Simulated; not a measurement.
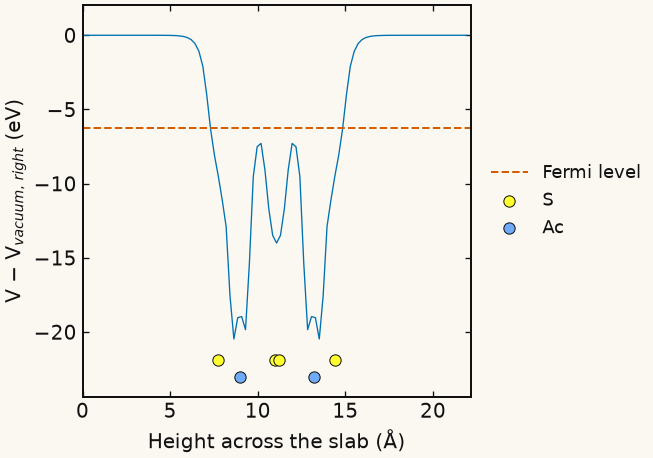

Plane-averaged electrostatic potential energy of an electron across the slab; circles at the bottom mark the heights of the atoms.

Input of the run:

```
crystal:
  lattice:
    - [4.5684803711, 0.0, 0.0]
    - [-2.2842401855, 3.9564200581, 0.0]
    - [0.0, 0.0, 22.1493651864]
  atoms:
    - { symbol: S, position: [0.6666666667, 0.3333333333, 0.3495455207] }
    - { symbol: Ac, position: [0.0, 0.0, 0.4046973274] }
    - { symbol: S, position: [0.3333333333, 0.6666666667, 0.494681113] }
    - { symbol: S, position: [0.6666666667, 0.3333333333, 0.5053189201] }
    - { symbol: Ac, position: [0.0, 0.0, 0.5953026594] }
    - { symbol: S, position: [0.3333333333, 0.6666666667, 0.6504544594] }
basis:
  ecutwfc: 600
  ecutrho_ratio: 5
kpoints:
  mp_grid: { grid: [9, 9, 1] }
  band_path:
    path:
      - [0.5, 0, 0]
      - [0, 0, 0]
      - [0.3333333333333, 0.3333333333333, 0]
      - [0.5, 0, 0]
    npoints: 12
hamiltonian:
  xc: pbe
  dispersion: d3bj
scf:
  occupations: { method: gaussian, width: 0.1 }
  n_extra_bands: 28
output:
  forces: true
  eigenvalues: true
  hubbard: { sites: [{ species: Ac, l: f }] }
  populations: true
  fatbands: true
efield:
  axis: 3
  dipole_correction: true
  ramp_width: 0.04
```

Command:
```bash
dft run input.yaml --threads 2 --pin off --max-ram 5632MiB --backend cpu --events-out ev --progress --plain --runs-dir out
```

What is the work function?

Answer. The work function is 6.27 eV, the same on both faces. The two vacuum levels agree, so the slab has no net dipole along its normal.

How thick are slab and vacuum?

Answer. The outermost atoms are 6.7 Å apart, which leaves 15.5 Å of vacuum in a cell 22.1 Å high.

Spin-orbit coupling is left out, which matters for Ac.

Run time: the PBE+D3(BJ) single point behind this (6 atoms in its input) took 2.3 min of wall time on 2 threads of Arm Neoverse V1, with a peak memory of 1.9 GiB. The host was shared, and the program was a development build.
